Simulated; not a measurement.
# Wannier-function calculation, with input and output: SrHfN₂

SrHfN₂ (P4/mmm, 4 atoms in the cell), computed with DFT, PBE, plane waves, PAW, no spin polarisation.

The structure was built on a prototype by a generator; it need not be a known phase. The geometry comes from this level: r2SCAN. It belongs to a series of runs on one base structure; here: no frozen window. Figures and captions count atoms from 1; the log counts them from 0 in places.

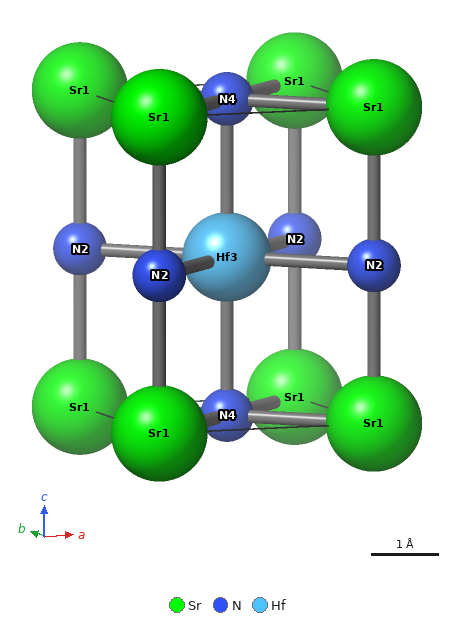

The input geometry (ball-and-stick view of the cell of the calculation, seen slightly off an axis; atoms are numbered from 1 in the order of the input).

## Input
```yaml
crystal:
  lattice:
    - [3.4477051202, 0.0, 0.0]
    - [0.0, 3.4477051202, 0.0]
    - [0.0, 0.0, 4.8007102497]
  atoms:
    - { symbol: Sr, position: [0.0, 0.0, 0.0] }
    - { symbol: "N", position: [0.0, 0.0, 0.5] }
    - { symbol: Hf, position: [0.5, 0.5, 0.5] }
    - { symbol: "N", position: [0.5, 0.5, 0.0] }
kpoints:
  mp_grid: { grid: [6, 6, 4] }
  band_path:
    path:
      - [[0.0, 0.0, 0.0], [-6.679417858671e-52, 0.5, 0.0], [0.5, 0.5, 0.0], [0.0, 0.0, 0.0], [0.0, 0.0, 0.5], [-6.679417858671e-52, 0.5, 0.5], [0.5, 0.5, 0.5], [0.0, 0.0, 0.5]]
      - [[-6.679417858671e-52, 0.5, 0.0], [-6.679417858671e-52, 0.5, 0.5]]
      - [[0.5, 0.5, 0.0], [0.5, 0.5, 0.5]]
    npoints: 10
hamiltonian:
  xc: pbe
scf:
  occupations: { method: fermi_dirac, width: 0.02 }
  n_extra_bands: 6
output:
  forces: false
  stress: false
  eigenvalues: true
  wannier:
    kmesh: [6, 6, 4]
    projections: [{ species: Hf, l: d, shell: 5 }]
    minimise: true
    write_hr: true
    conv_tol: 1.0e-08
    max_iter: 1000
    disentanglement: { window: [-15.03, 34.15] }
  write_density: true
  write_potential: true
  elf: true
  volumetric_format: npy
```

## File wannier.win
```
! dft wannier90 interface
! projections by site (counted from 0) and shell: 2 5D
! states of the run's bands (counted from 1): 1-5, 18-43
num_bands = 31
num_wann  = 5
num_iter  = 2000
conv_tol = 1e-8
conv_window = 5
dis_win_min = -15.03
dis_win_max = 34.15
dis_num_iter = 10000
guiding_centres = true
write_hr = true

begin unit_cell_cart
Ang
             3.4477051202                      0.0                      0.0
                      0.0             3.4477051202                      0.0
                      0.0                      0.0             4.8007102497
end unit_cell_cart

begin atoms_frac
Sr                       0.0                      0.0                      0.0
N                        0.0                      0.0                      0.5
Hf                       0.5                      0.5                      0.5
N                        0.5                      0.5                      0.0
end atoms_frac

mp_grid = 6 6 4
```

Run as:
```bash
dft run input.yaml --threads 4 --pin off --max-ram 3686MiB --backend cpu --events-out ev --progress --plain --runs-dir out
```

## Output
```
scf.n_extra_bands = 6 over 23 filled bands (N_el = 46.0): the run solves 29 bands
Engine: dft, aarch64-unknown-linux-gnu
Pseudopotentials: kind: paw
Pseudopotential: Sr, paw, valence charge 10, recommended cutoff 420 eV (normal), Sr.paw
Pseudopotential: N, paw, valence charge 5, recommended cutoff 420 eV (normal), N.paw
Pseudopotential: Hf, paw, valence charge 26, recommended cutoff 420 eV (normal), Hf.paw
Functional definition: PBE
  parameter kappa = 0.804
  parameter beta = 0.06672455060314922
  exchange = pbe_x(kappa = kappa, mu = beta*pi^2/3)
  correlation = pbe_c(beta = beta)
Crystal: 4 atoms, lattice volume = 57.064 Å³
Basis set: ecut = 420 eV, 1085 PW (Γ)
Bands: 29, of which v1, the nominal top of the filled ones, is band 23 counted from 1 (22 counted from 0)
Symmetry: 16 space group operations
Space group: P4/mmm (ITA 123), of the structure as read, at distance tolerance 3.8e-5 Å
k-points: 30 of 144
Non-local potential: Sr, projectors of the file, l = 0: 3, l = 1: 2, l = 2: 2
Non-local potential: N, projectors of the file, l = 0: 2, l = 1: 2, l = 2: 1
Non-local potential: Hf, projectors of the file, l = 0: 3, l = 1: 2, l = 2: 2, l = 3: 3
PAW form: soft (Blöchl's): semilocal exchange-correlation on the pseudo side does not see the compensation charge
PAW one-centre angular grid: Sr, 110 points (default); XC on 64 Gauss nodes
PAW one-centre angular grid: N, 110 points (default); XC on 64 Gauss nodes
PAW one-centre angular grid: Hf, 590 points (default); XC on 64 Gauss nodes
Initial density: superposition of atomic densities (neutral atoms: chi_scale 0, normalization atom), corrected by the library's trained network
Initial wavefunctions: pseudopotential atomic-orbital guess
Functional: x = pbe(κ = 0.804, μ = 0.2195149727645171), c = pbe(β = 0.06672455060314922)
SCF iter   1: F=—  HF=-20036.809379 eV  |F-HF|=—  |Δ(HF+E_count)|=         —  Δρ=4.15e-3  dr2=1.03e-2  ethr=1.77e-3  ⟨swp⟩=7.7  Hψ=4094  notcnv=0
preconditioner: auto → Resta (q_TF=auto, 2.632 Å⁻¹)  ε∞=4.5  [insulator: Δε(μ)=0.055 eV  Ē_g=17.502 eV  σ=0.020 eV  W_gap=0.53  n_scr=20 (ndim 8)  ℏωp=32.6 eV  f_vac=0.000  D(μ)=1.39/eV (n_scr^D=6)  ε∞_Penn≈4.5]
SCF iter   2: F=—  HF=-20036.810803 eV  |F-HF|=—  |Δ(HF+E_count)|=   1.42e-3  Δρ=2.17e-3  dr2=2.92e-3  ethr=2.25e-5  ⟨swp⟩=2.1  Hψ=1454  notcnv=0  defer=32
SCF iter   3: F=—  HF=-20036.810498 eV  |F-HF|=—  |Δ(HF+E_count)|=   3.05e-4  Δρ=4.87e-4  dr2=1.09e-4  ethr=6.35e-6  ⟨swp⟩=2.0  Hψ=1149  notcnv=0  defer=32
SCF iter   4: F=—  HF=-20036.810482 eV  |F-HF|=—  |Δ(HF+E_count)|=   1.66e-5  Δρ=1.57e-4  dr2=1.23e-5  ethr=2.36e-7  ⟨swp⟩=2.0  Hψ=1358  notcnv=0  defer=32
SCF iter   5: F=—  HF=-20036.810495 eV  |F-HF|=—  |Δ(HF+E_count)|=   1.32e-5  Δρ=7.20e-5  dr2=3.14e-6  ethr=2.67e-8  ⟨swp⟩=2.0  Hψ=1441  notcnv=0  defer=32
SCF iter   6: F=—  HF=-20036.810489 eV  |F-HF|=—  |Δ(HF+E_count)|=   5.48e-6  Δρ=2.55e-5  dr2=2.61e-7  ethr=6.83e-9  ⟨swp⟩=2.0  Hψ=1491  notcnv=0  defer=32
SCF iter   7: F=-20036.810490 eV  HF=-20036.810490 eV  |F-HF|=2.81e-9  |Δ(HF+E_count)|=   9.59e-8  Δρ=4.55e-6  dr2=8.62e-9  ethr=2.17e-10  ⟨swp⟩=7.0  Hψ=2381  notcnv=0
SCF 1 converged in 7 iterations: F = -20036.810490 eV  dr2 = 8.62e-9
  greatest PAW one-centre occupation: 0.998 electrons in one spin orbital (limit 2), on the Hf atom at site 2 (counted from 0), in its partial waves of l = 0
```

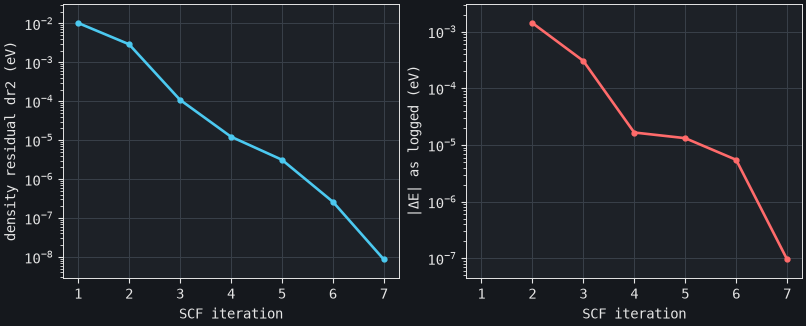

Convergence of the self-consistent field: density residual dr2 and size of the energy change against the SCF iteration. The residual falls at every step.

```
NSCF: frozen V_eff on 93 k-points
NSCF: frozen V_eff on 34 k-points
WARN: eigensolver did not converge in 14 slots of this pass, the one above among them; of largest residual over every band (k=18): 2 band(s) unlocked (lowest unlocked band 27, counted from 0; max residual 8.70e-3 eV among the unlocked bands, 8.70e-3 eV over every band); of lowest unlocked band (k=11): band 27
the Wannier pass solved 34 of the 144 points of its mesh, and has the states at the others by symmetry: states obtained by the crystal's operations at points that were solved too leave a residual of 4.00e-13 eV (read by the count's bands and the next), within 6.67e-6 eV
NSCF: frozen V_eff on 34 k-points
the Wannier pass solved 34 of the 144 points of its mesh, and has the states at the others by symmetry: states obtained by the crystal's operations at points that were solved too leave a residual of 4.34e-13 eV (read by the count's bands and the next), within 6.67e-6 eV
NSCF: frozen V_eff on 34 k-points
the Wannier pass solved 34 of the 144 points of its mesh, and has the states at the others by symmetry: states obtained by the crystal's operations at points that were solved too leave a residual of 3.96e-13 eV (read by the count's bands and the next), within 6.67e-6 eV
NSCF: frozen V_eff on 34 k-points
the Wannier pass solved 34 of the 144 points of its mesh, and has the states at the others by symmetry: states obtained by the crystal's operations at points that were solved too leave a residual of 5.44e-13 eV (read by the count's bands and the next), within 6.67e-6 eV
SCF converged after 7 iterations
Free energy (F): -20036.810490 eV
Harris-Foulkes:  -20036.810490 eV  (|F-HF|=2.81e-9)
Internal energy: -20036.809013 eV  (E = F + TS)
E sigma→0 (E₀):  -20036.809751 eV
Entropy (-TS):   -0.001476 eV (-0.369 meV/atom)
Fermi energy:    14.543356 eV
--- Per-component energies (eV) ---
  E_band       = -49.316592
  E_kinetic    = 927.943238
  E_local      = -6765.610850  (includes V_loc(G=0)·N_el)
  E_nonlocal   = -950.313904
  E_hartree    = 2985.205217
  E_xc         = -594.750902
  E_vxc        = -582.760221  (∫ρ·V_xc dr)
  E_paw        = -9873.325973  (= ΣΔE_a)
  E_vpaw       = 1351.015807  (= ΣTr[D̂ρ^β])
  E_aug_tail   = 0.000180  (compensation charges beyond the density's cutoff)
  E_ewald      = -5765.956019
  E_smearing   = -0.001476  (= −TS)
  E_closure    = 0.000000  (closes the sum)
  Σ components = -20036.810490   (vs F -20036.810490, Δ=0.00e0)
--- Band table (eV; the first three rows and the last of 30) ---
  k-point 0: bands = ["-48.0547", "-17.5384", "-16.6248", "-16.6248", "-16.5507", "-0.2336", "0.4614", "0.4813", "0.4813", "1.9003", "1.9459", "1.9459", "1.9756", "2.0010", "2.0227", "2.0274", "2.0274", "12.8280", "12.9572", "12.9572", "13.4556", "14.2049", "14.7586", "14.7586", "16.5866", "16.5866", "16.9422", "17.5416", "18.4214"]
  k-point 1: bands = ["-48.0547", "-17.5548", "-16.6246", "-16.6246", "-16.5322", "-1.1429", "0.4822", "0.4822", "1.7138", "1.8713", "1.9452", "1.9452", "1.9754", "2.0009", "2.0263", "2.0263", "2.2533", "11.8446", "12.7288", "12.8385", "12.8385", "13.5767", "14.4005", "14.4005", "17.1718", "17.4728", "17.4728", "17.5768", "18.2811"]
  k-point 2: bands = ["-48.0547", "-17.5706", "-16.6243", "-16.6243", "-16.5141", "-1.5717", "0.4830", "0.4830", "1.8508", "1.9444", "1.9444", "1.9752", "2.0009", "2.0251", "2.0251", "2.4429", "2.5974", "10.9800", "11.6466", "12.7282", "12.7282", "13.7136", "14.1718", "14.1718", "17.2962", "17.6130", "17.7999", "18.3728", "18.3728"]
  k-point 29: bands = ["-48.0419", "-17.3435", "-16.7909", "-16.7909", "-16.5226", "-1.1369", "-0.3936", "-0.3936", "1.8471", "1.9533", "1.9533", "1.9898", "1.9920", "2.0153", "2.0153", "2.4717", "2.8717", "11.2165", "11.2245", "11.2245", "12.2334", "13.5939", "13.5939", "17.2207", "17.2207", "19.1301", "19.3565", "19.8779", "19.8877"]
Wannier search: line search 1 of at most 1000: gauge-dependent spread (as the search counts it) 0.0084112 Å², largest recent change 1.4e-3 Å² and fall left 3.7e-8 Å² against conv_tol 1.0e-8 Å², 0 stops escaped
```

## File rho_z.tsv
```
# z_ang	rho[e/angstrom^3]
# format = dft-planar-average/11
# lattice	3.447705120	0.000000000	0.000000000
# lattice	0.000000000	3.447705120	0.000000000
# lattice	0.000000000	0.000000000	4.800710250
# sites	4
# site	38	0.000000000	0.000000000	0.000000000
# site	7	0.000000000	0.000000000	2.400355125
# site	72	1.723852560	1.723852560	2.400355125
# site	7	1.723852560	1.723852560	0.000000000
0.000000	9.741362e-1
0.133353	9.507233e-1
0.266706	8.749236e-1
0.400059	7.448779e-1
0.533412	5.828100e-1
0.666765	4.254613e-1
0.800118	2.996947e-1
0.933471	2.150080e-1
1.066824	1.683368e-1
1.200178	1.526745e-1
1.333531	1.659837e-1
1.466884	2.178398e-1
1.600237	3.355282e-1
1.733590	5.632990e-1
1.866943	9.439194e-1
2.000296	1.473587e0
2.133649	2.054445e0
2.267002	2.511483e0
2.400355	2.684487e0
2.533708	2.511483e0
2.667061	2.054445e0
2.800414	1.473587e0
2.933767	9.439194e-1
3.067120	5.632990e-1
3.200473	3.355282e-1
3.333827	2.178398e-1
3.467180	1.659837e-1
3.600533	1.526745e-1
3.733886	1.683368e-1
3.867239	2.150080e-1
4.000592	2.996947e-1
4.133945	4.254613e-1
4.267298	5.828100e-1
4.400651	7.448779e-1
4.534004	8.749236e-1
4.667357	9.507233e-1
```

## File v_z.tsv
```
# z_ang	v_es[eV]	v_tot[eV]
# format = dft-planar-average/11
# xc	pbe
# density_cutoff_ev	1680
# datasets	Sr=:simpson_from_first_knot:soft	N=:simpson_from_first_knot:soft	Hf=:simpson_from_first_knot:soft
# lattice	3.447705120	0.000000000	0.000000000
# lattice	0.000000000	3.447705120	0.000000000
# lattice	0.000000000	0.000000000	4.800710250
# sites	4
# site	38	0.000000000	0.000000000	0.000000000
# site	7	0.000000000	0.000000000	2.400355125
# site	72	1.723852560	1.723852560	2.400355125
# site	7	1.723852560	1.723852560	0.000000000
0.000000	-7.730732e0	-2.224607e1
0.133353	-6.528571e0	-2.084279e1
0.266706	-3.195458e0	-1.698866e1
0.400059	1.477879e0	-1.148361e1
0.533412	6.359741e0	-5.599523e0
0.666765	1.035266e1	-4.996116e-1
0.800118	1.282979e1	3.035010e0
0.933471	1.402767e1	5.117327e0
1.066824	1.448980e1	6.098618e0
1.200178	1.444086e1	6.042132e0
1.333531	1.390354e1	5.450950e0
1.466884	1.281410e1	3.938297e0
1.600237	1.113730e1	1.282029e0
1.733590	8.807517e0	-2.172484e0
1.866943	5.949112e0	-6.242997e0
2.000296	3.077036e0	-1.026410e1
2.133649	6.861368e-1	-1.363319e1
2.267002	-8.804830e-1	-1.587084e1
2.400355	-1.423203e0	-1.664109e1
2.533708	-8.804830e-1	-1.587084e1
2.667061	6.861368e-1	-1.363319e1
2.800414	3.077036e0	-1.026410e1
2.933767	5.949112e0	-6.242997e0
3.067120	8.807517e0	-2.172484e0
3.200473	1.113730e1	1.282029e0
3.333827	1.281410e1	3.938297e0
3.467180	1.390354e1	5.450950e0
3.600533	1.444086e1	6.042132e0
3.733886	1.448980e1	6.098618e0
3.867239	1.402767e1	5.117327e0
4.000592	1.282979e1	3.035010e0
4.133945	1.035266e1	-4.996116e-1
4.267298	6.359741e0	-5.599523e0
4.400651	1.477879e0	-1.148361e1
4.534004	-3.195458e0	-1.698866e1
4.667357	-6.528571e0	-2.084279e1
```

## File wannier.spreads.toml
```
omega_i_ang2 = 6.359186532989025
omega_d_ang2 = 0.000000000000000000000000000024217801745384537
omega_od_ang2 = 0.008411146276823272
omega_total_ang2 = 6.367597679265848
least_projectability = 0.37257618931601766
b_vectors_match_mmn = true
n_iter = 7
converged = true
rejected_fitted_steps = 0
dis_converged = true
dis_n_iter = 477
dis_n_moved = 0

[[wannier]]
r = [1.7238525600999992, 1.7238525600999992, 2.4003551248499986]
spread = 1.2408785428189297

[[wannier]]
r = [1.7238525600999992, 1.7238525600999992, 2.4003551248499986]
spread = 1.2744916906069736

[[wannier]]
r = [1.7238525600999992, 1.7238525600999992, 2.4003551248499986]
spread = 1.2749611625702464

[[wannier]]
r = [1.7238525600999992, 1.7238525600999992, 2.4003551248499986]
spread = 1.2886331416348078

[[wannier]]
r = [1.7238525600999992, 1.7238525600999992, 2.4003551248499986]
spread = 1.2886331416348984

[[curvature_check]]
after_line_search = 7
omega_tilde_before_ang2 = 0.008411146276823272
krylov_steps = 16
lowest_ritz_value_ang2 = 0.009394162883802976
residual_ang2 = 6.420379980648068e-12
settled = true
outcome = "no-negative-curvature"
```

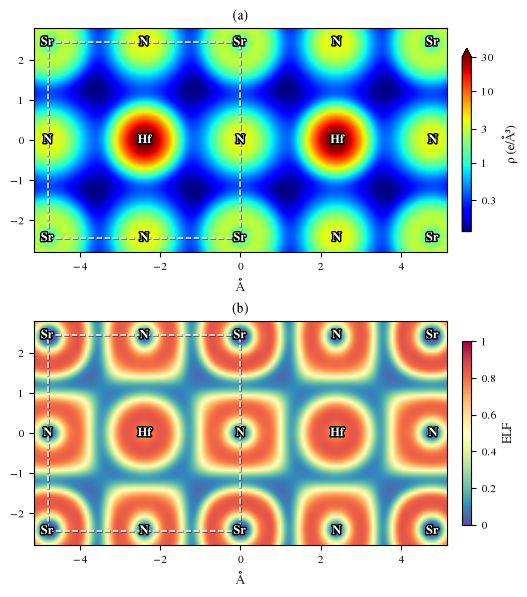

(a) valence pseudo-density; (b) electron localisation function on the (110) plane of the conventional cell. The plane passes through Sr, N and Hf nuclei. Sr–N (2.40 Å): ρ is about 0.36 e/Å³ halfway; the ELF peaks at about 0.85 in the valence shell of N, 0.6 Å from its nucleus, and drops to about 0.15 between the two atoms. Hf–N (2.40 Å): ρ is about 0.4 e/Å³ halfway; the ELF is about 0.20 at the midpoint. Away from the nuclei the density in this plane falls to 0.11 e/Å³ at its lowest. The strong features right at Sr and Hf lie inside the PAW spheres (semicore, d or f shells) and say nothing about bonding. The fields are those of the smooth PAW valence density.

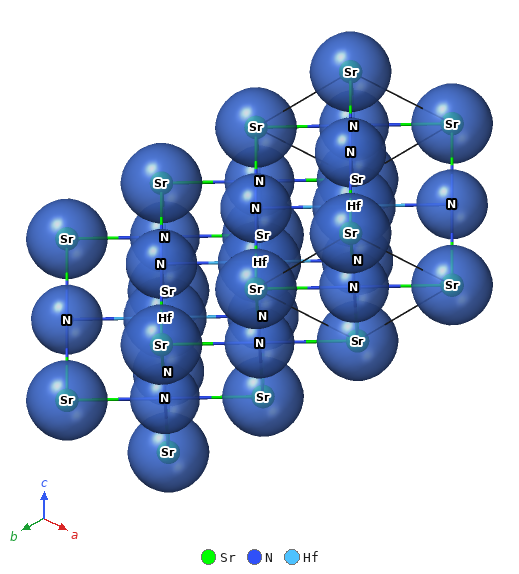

Isosurface of the valence electron density at 0.6 e/Å³ (blue), seen at an oblique angle. Sticks mark near contacts. The outline is the cell set on symmetry axes. At this value the density breaks into separate islands; it holds about 80 % of the electrons treated as valence (semicore included). It is pinched off along the Sr–N (2.40 Å) and Hf–N (2.40 Å) contacts. On the grid the lowest density along these lines, outside the cores, is 0.35 e/Å³ (Sr–N, 2.40 Å) and 0.4 e/Å³ (Hf–N, 2.40 Å).

## Key numbers

| quantity | value |
| --- | --- |
| outcome | converged |
| space group (tolerance 0.01 Å) | P4/mmm (123) |
| electrons treated | 46 |
| free energy | −20036.8105 eV |
| total spread of the Wannier functions | 6.368 Å² |
| Fermi energy | 14.543 eV |
| band gap | none (metallic) |
| hardware | 4 threads of Arm Neoverse N1, 54 GiB of memory available, shared host |
| wall time | 20 s (CPU time 72 s) |
| peak memory | 0.48 GiB |

## Notes

Settings chosen away from the usual ones: no frozen window. The program warns: the eigensolver left some states unconverged. Spin–orbit coupling is left out, which matters for Hf.
